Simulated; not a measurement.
# Structure: 1T-MgBr₂ 6 layers

1T-MgBr₂ 6 layers; a = 3.821 Å in the plane. This is the relaxed structure, by PBE with D3(BJ) dispersion.

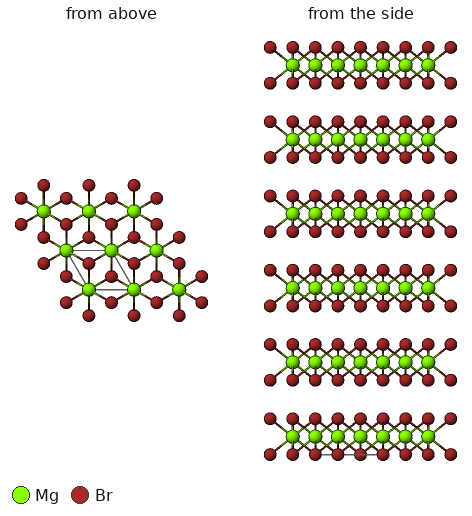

Six layers lie on one another. The gap between them, from the highest nuclei of one to the lowest of the next, measures 3.26 Å, and no bonds cross it. The closest atoms on its two sides are 3.94 Å apart. Around each Mg lie six Br, at the corners of an octahedron, 2.67–2.68 Å away. Seen from above, the upper and lower neighbours of Mg show at different places, turned by about 60°, which tells the octahedron from a prism.

Run time: 8 min on 4 threads of Arm Neoverse V1, shared host (cell relaxation, PBE-D3(BJ), MgBr2, 18 atoms, k-mesh 12×12×1, cutoff 420 eV).
